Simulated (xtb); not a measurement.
# Property calculation of SiH$_{3}$S$_{3}$F

System: SiH$_{3}$S$_{3}$F, SMILES F[Si](S)(S)S.
Method: GFN2-xTB, GBSA solvent acetonitrile (xtb 6.7.1).

The geometry was optimised with GFN2-xTB.

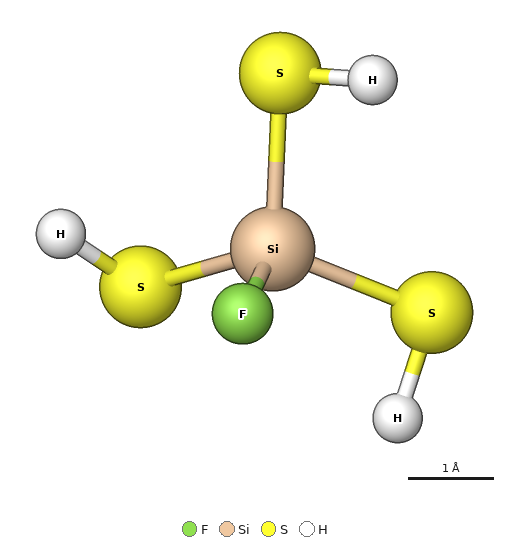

Fig. 1: The input geometry (ball-and-stick view, seen at a tilt). Bond lengths as drawn: F–Si 1.62 Å, H–S 1.32 Å and S–Si 2.14 Å.

**Input file (geo.gen)**
```
8 C
 F Si S H
   1  1     -1.05159000      0.56794000      1.17450000
   2  2     -0.03627000      0.02527000      0.03656000
   3  3      1.92817000      0.64771000      0.60224000
   4  3     -0.65514000      0.90829000     -1.80892000
   5  3     -0.22321000     -2.10408000      0.01922000
   6  4      2.01075000     -0.14541000      1.66014000
   7  4     -0.37024000      2.15132000     -1.44981000
   8  4     -1.51026000     -2.10824000     -0.28965000
```

Machine: 1 thread of Intel Xeon (Granite Rapids), 128 GiB of memory available, shared host.

Launched with:
```bash
xtb geo.gen --vfukui --gbsa acetonitrile --gfn 2 > out.txt 2> xtb.err
```

**What the program printed**
```
* xtb version 6.7.1
   ID    Z sym.   atoms
    1    9 F      1
    2   14 Si     2
    3   16 S      3-5
    4    1 H      6-8

           -------------------------------------------------
          |                Calculation Setup                |
           -------------------------------------------------

          program call               : xtb geo.gen --vfukui --gbsa acetonitrile --gfn 2
          coordinate file            : geo.gen
          omp threads                :                     1

           -------------------------------------------------
          |                 G F N 2 - x T B                 |
           -------------------------------------------------

      * Hamiltonian:
        H0-scaling (s, p, d)           1.850000    2.230000    2.230000
        zeta-weighting                 0.500000
      * Dispersion:
        s8                             2.700000
        a1                             0.520000
        a2                             5.000000
        s9                             5.000000
      * Repulsion:
        kExp                           1.500000    1.000000
        rExp                           1.000000
      * Coulomb:
        alpha                          2.000000
        third order                    shell-resolved
        anisotropic                    true
        a3                             3.000000
        a5                             4.000000
        cn-shift                       1.200000
        cn-exp                         4.000000
        max-rad                        5.000000

      * Solvation model:               GBSA
        Solvent                        acetonitrile
        Parameter file                 internal GFN2-xTB/GBSA
        Dielectric constant                3.7500E+01
        Reference state                gsolv [1 M gas/solution]
        Free energy shift                  2.0473E-03 Eh       1.2847E+00 kcal/mol
        Temperature                        2.9815E+02 K
        Density                            7.8600E-01 kg/L
        Solvent mass                       4.1050E+01 g/mol
        Interaction kernel             Still
        Born radius scaling (c1)           1.5800E+00
        Born radii integrator          GBOBC
        Born offset                        1.3788E-02 a0       2.6056E-02 AA
        H-bond correction              true
        Ion screening                  false
        Surface tension                    1.0000E-05 Eh       1.5569E+01 dyn/cm
        Grid points                               230 per atom

          ...................................................
          :                      SETUP                      :
          :.................................................:
          :  # basis functions                  47          :
          :  # atomic orbitals                  43          :
          :  # shells                           17          :
          :  # electrons                        32          :
          :  max. iterations                   250          :
          :  Hamiltonian                  GFN2-xTB          :
          :  restarted?                      false          :
          :  GBSA solvation                   true          :
          :  PC potential                    false          :
          :  electronic temp.          300.0000000     K    :
          :  accuracy                    1.0000000          :
          :  -> integral cutoff          0.2500000E+02      :
          :  -> integral neglect         0.1000000E-07      :
          :  -> SCF convergence          0.1000000E-05 Eh   :
          :  -> wf. convergence          0.1000000E-03 e    :
          :  Broyden damping             0.4000000          :
          :  net charge                          0          :
          :  unpaired electrons                  0          :
          ...................................................

 iter      E             dE          RMSdq      gap      omega  full diag
   1    -17.7657566 -0.177658E+02  0.803E+00    5.69       0.0  T
   2    -17.8465030 -0.807464E-01  0.399E+00    4.80       1.0  T
   3    -17.8690295 -0.225265E-01  0.315E+00    5.25       1.0  T
   4    -17.9157564 -0.467268E-01  0.880E-01    4.83       1.0  T
   5    -17.9189681 -0.321176E-02  0.466E-01    4.90       1.0  T
   6    -17.9193802 -0.412022E-03  0.192E-01    4.93       1.0  T
   7    -17.9194083 -0.281196E-04  0.452E-02    4.93       1.0  T
   8    -17.9194081  0.198535E-06  0.292E-02    4.92       1.2  T
   9    -17.9194127 -0.459809E-05  0.467E-03    4.92       7.6  T
  10    -17.9194127 -0.368203E-07  0.194E-03    4.92      18.2  T
  11    -17.9194127  0.559421E-09  0.107E-03    4.92      33.1  T
  12    -17.9194127 -0.169155E-08  0.371E-04    4.92      95.4  T
  13    -17.9194127 -0.189928E-10  0.160E-04    4.92     220.4  T

   *** convergence criteria satisfied after 13 iterations ***

         #    Occupation            Energy/Eh            Energy/eV
      -------------------------------------------------------------
         1        2.0000           -0.8935535             -24.3148
       ...           ...                  ...                  ...
        10        2.0000           -0.5159668             -14.0402
        11        2.0000           -0.5015972             -13.6492
        12        2.0000           -0.4532397             -12.3333
        13        2.0000           -0.4528261             -12.3220
        14        2.0000           -0.4167962             -11.3416
        15        2.0000           -0.4106216             -11.1736
        16        2.0000           -0.4099617             -11.1556 (HOMO)
        17                         -0.2290863              -6.2338 (LUMO)
        18                         -0.2178823              -5.9289
        19                         -0.2162967              -5.8857
        20                         -0.1997898              -5.4366
        21                         -0.1664048              -4.5281
       ...                                ...                  ...
        43                          0.8910989              24.2480
      -------------------------------------------------------------
                  HL-Gap            0.1808754 Eh            4.9219 eV
             Fermi-level           -0.3195240 Eh           -8.6947 eV

 SCC (total)                   0 d,  0 h,  0 min,  0.008 sec
 SCC setup                      ...        0 min,  0.000 sec (  3.719%)
 Dispersion                     ...        0 min,  0.000 sec (  0.326%)
 classical contributions        ...        0 min,  0.000 sec (  0.121%)
 integral evaluation            ...        0 min,  0.002 sec ( 18.263%)
 iterations                     ...        0 min,  0.004 sec ( 48.468%)
 molecular gradient             ...        0 min,  0.002 sec ( 28.013%)
 printout                       ...        0 min,  0.000 sec (  0.969%)

         :::::::::::::::::::::::::::::::::::::::::::::::::::::
         ::                     SUMMARY                     ::
         :::::::::::::::::::::::::::::::::::::::::::::::::::::
         :: total energy             -17.852714318119 Eh    ::
         :: total w/o Gsasa/hb       -17.844636772220 Eh    ::
         :: gradient norm              0.002905278906 Eh/a0 ::
         :: HOMO-LUMO gap              4.921871349112 eV    ::
         ::.................................................::
         :: SCC energy               -17.919402938290 Eh    ::
         :: -> isotropic ES            0.047142752193 Eh    ::
         :: -> anisotropic ES          0.004034705586 Eh    ::
         :: -> anisotropic XC          0.001256639494 Eh    ::
         :: -> dispersion             -0.007565820904 Eh    ::
         :: -> Gsolv                  -0.010213919486 Eh    ::
         ::    -> Gelec               -0.002136373587 Eh    ::
         ::    -> Gsasa               -0.007719449448 Eh    ::
         ::    -> Ghb                 -0.002405371802 Eh    ::
         ::    -> Gshift               0.002047275352 Eh    ::
         :: repulsion energy           0.066688620172 Eh    ::
         :: add. restraining           0.000000000000 Eh    ::
         :: total charge               0.000000000000 e     ::
         :::::::::::::::::::::::::::::::::::::::::::::::::::::

Fukui index Calculation

Run single point for reduced species

 iter      E             dE          RMSdq      gap      omega  full diag
   1    -18.1112291 -0.181112E+02  0.332E+00    0.30       0.0  T
   2    -18.1084349  0.279425E-02  0.262E+00    0.40       1.0  T
   3    -18.1185917 -0.101568E-01  0.217E+00    0.30       1.0  T
   4    -18.1258318 -0.724013E-02  0.132E+00    0.34       1.0  T
   5    -18.1300389 -0.420710E-02  0.201E-01    0.39       1.0  T
   6    -18.1300556 -0.166917E-04  0.132E-01    0.39       1.0  T
   7    -18.1300512  0.448293E-05  0.929E-02    0.39       1.0  T
   8    -18.1300778 -0.266311E-04  0.148E-02    0.39       2.4  T
   9    -18.1300779 -0.119438E-06  0.836E-03    0.39       4.2  T
  10    -18.1300781 -0.198575E-06  0.262E-03    0.39      13.5  T
  11    -18.1300781 -0.119897E-07  0.109E-03    0.39      32.3  T
  12    -18.1300781  0.374232E-09  0.785E-04    0.39      45.0  T
  13    -18.1300781 -0.115778E-08  0.224E-04    0.39     157.8  T
     SCC iter.                  ...        0 min,  0.003 sec
     gradient                   ...        0 min,  0.002 sec

Run single point for oxidized species

 iter      E             dE          RMSdq      gap      omega  full diag
   1    -17.4783435 -0.174783E+02  0.346E+00    4.92       0.0  T
   2    -17.4767637  0.157982E-02  0.281E+00    5.01       1.0  T
   3    -17.4514480  0.253157E-01  0.478E+00    5.01       1.0  T
   4    -17.4458293  0.561868E-02  0.461E+00    5.15       1.0  T
   5    -17.4810548 -0.352255E-01  0.149E+00    5.26       1.0  T
   6    -17.4814923 -0.437504E-03  0.140E+00    5.22       1.0  T
   7    -17.4815098 -0.175311E-04  0.140E+00    5.22       1.0  T
   8    -17.4841335 -0.262367E-02  0.493E-01    5.26       1.0  T
   9    -17.4845025 -0.368977E-03  0.582E-02    5.26       1.0  T
  10    -17.4844899  0.126227E-04  0.110E-01    5.26       1.0  T
  11    -17.4845057 -0.158468E-04  0.335E-02    5.26       1.1  T
  12    -17.4845048  0.939450E-06  0.404E-02    5.26       1.0  T
  13    -17.4845071 -0.234551E-05  0.620E-03    5.26       5.7  T
  14    -17.4845069  0.171834E-06  0.123E-02    5.26       2.9  T
  15    -17.4845072 -0.217721E-06  0.214E-03    5.26      16.5  T
  16    -17.4845072 -0.446353E-08  0.120E-03    5.26      29.5  T
  17    -17.4845072 -0.176753E-08  0.561E-04    5.26      63.0  T
  18    -17.4845072 -0.405059E-09  0.172E-04    5.26     205.2  T
     SCC iter.                  ...        0 min,  0.004 sec
     gradient                   ...        0 min,  0.002 sec

Fukui functions:
     #        f(+)     f(-)     f(0)
     1F       0.048    0.051    0.049
     2Si     -0.004   -0.027   -0.015
     3S       0.262    0.280    0.271
     4S       0.252    0.282    0.267
     5S       0.254    0.279    0.266
     6H       0.066    0.045    0.055
     7H       0.062    0.046    0.054
     8H       0.060    0.045    0.053
           -------------------------------------------------
          |                Property Printout                |
           -------------------------------------------------

    * Orbital Energies and Occupations

         #    Occupation            Energy/Eh            Energy/eV
      -------------------------------------------------------------
         1        2.0000           -0.8935535             -24.3148
       ...           ...                  ...                  ...
         4        2.0000           -0.7377826             -20.0761
         5        2.0000           -0.6428932             -17.4940
         6        2.0000           -0.5522464             -15.0274
         7        2.0000           -0.5521716             -15.0254
         8        2.0000           -0.5391783             -14.6718
         9        2.0000           -0.5165764             -14.0568
        10        2.0000           -0.5159668             -14.0402
        11        2.0000           -0.5015972             -13.6492
        12        2.0000           -0.4532397             -12.3333
        13        2.0000           -0.4528261             -12.3220
        14        2.0000           -0.4167962             -11.3416
        15        2.0000           -0.4106216             -11.1736
        16        2.0000           -0.4099617             -11.1556 (HOMO)
        17                         -0.2290863              -6.2338 (LUMO)
        18                         -0.2178823              -5.9289
        19                         -0.2162967              -5.8857
        20                         -0.1997898              -5.4366
        21                         -0.1664048              -4.5281
        22                         -0.1644720              -4.4755
        23                         -0.1320102              -3.5922
        24                         -0.0624855              -1.7003
        25                         -0.0617543              -1.6804
        26                         -0.0391590              -1.0656
        27                         -0.0380699              -1.0359
       ...                                ...                  ...
        43                          0.8910989              24.2480
      -------------------------------------------------------------
                  HL-Gap            0.1808754 Eh            4.9219 eV
             Fermi-level           -0.3195240 Eh           -8.6947 eV

     #   Z          covCN         q      C6AA      α(0)
     1   9 F        0.705    -0.244    11.711     4.041
     2  14 Si       3.333     0.625   111.295    21.176
     3  16 S        1.800    -0.330   155.413    20.983
     4  16 S        1.800    -0.329   155.382    20.981
     5  16 S        1.800    -0.331   155.458    20.986
     6   1 H        0.923     0.203     1.081     1.626
     7   1 H        0.923     0.202     1.086     1.630
     8   1 H        0.923     0.203     1.085     1.629

 Mol. C6AA /au·bohr⁶  :       2931.588352
 Mol. C8AA /au·bohr⁸  :     139888.565106
 Mol. α(0) /au        :         93.051147

Wiberg/Mayer (AO) data.
largest (>0.10) Wiberg bond orders for each atom

 ---------------------------------------------------------------------------
     #   Z sym  total        # sym  WBO       # sym  WBO       # sym  WBO
 ---------------------------------------------------------------------------
     1   9 F    1.228 --     2 Si   1.083
     2  14 Si   4.085 --     1 F    1.083     3 S    0.982     4 S    0.981
                             5 S    0.981
     3  16 S    2.109 --     2 Si   0.982     6 H    0.936
     4  16 S    2.109 --     2 Si   0.981     7 H    0.936
     5  16 S    2.108 --     2 Si   0.981     8 H    0.936
     6   1 H    0.959 --     3 S    0.936
     7   1 H    0.959 --     4 S    0.936
     8   1 H    0.959 --     5 S    0.936
 ---------------------------------------------------------------------------

Topologies differ in total number of bonds
Writing topology from bond orders to xtbtopo.mol

molecular dipole:
                 x           y           z       tot (Debye)
 q only:       -0.160       0.074       0.212
   full:       -0.306       0.144       0.373       1.279
molecular quadrupole (traceless):
                xx          xy          yy          xz          yz          zz
 q only:       -0.073       1.064       1.159       2.172      -1.572      -1.086
  q+dip:        0.044       0.828       0.912       1.622      -1.342      -0.956
   full:       -0.077       1.443       1.629       2.866      -2.061      -1.551

           -------------------------------------------------
          | TOTAL ENERGY              -17.852714318119 Eh   |
          | GRADIENT NORM               0.002905278906 Eh/α |
          | HOMO-LUMO GAP               4.921871349112 eV   |
           -------------------------------------------------

------------------------------------------------------------------------
------------------------------------------------------------------------
 total:
 *  cpu-time:     0 d,  0 h,  0 min,  0.030 sec
 * ratio c/w:     0.999 speedup
 SCF:
 *  cpu-time:     0 d,  0 h,  0 min,  0.008 sec
 * ratio c/w:     0.998 speedup
```

**Standard error**
```
normal termination of xtb
```

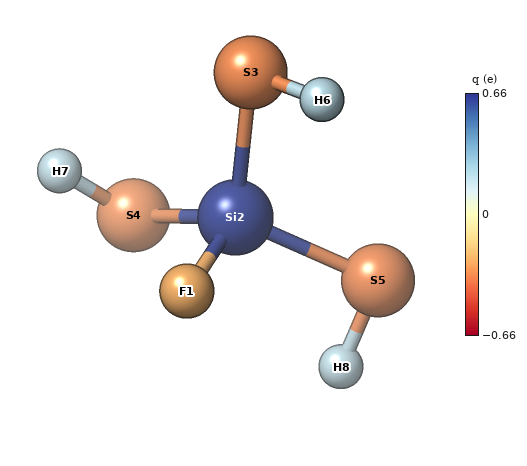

Fig. 2: Mulliken charges, as the colour of each atom (ball-and-stick view, seen at a tilt; atoms are numbered from 1 in the order of the input). By element: F −0.24, Si +0.63, S −0.33 and H +0.20 e.

**Summary**

| quantity | value |
| --- | --- |
| outcome | converged |
| electrons treated | 32 |
| total energy | −17.852714 hartree |
| dispersion energy | −0.007566 hartree |
| solvation energy | −0.010214 hartree |
| basis functions | 47 |
| HOMO | −11.16 eV |
| LUMO | −6.23 eV |
| dipole moment | 1.28 D |
| peak memory | 0.073 GiB |
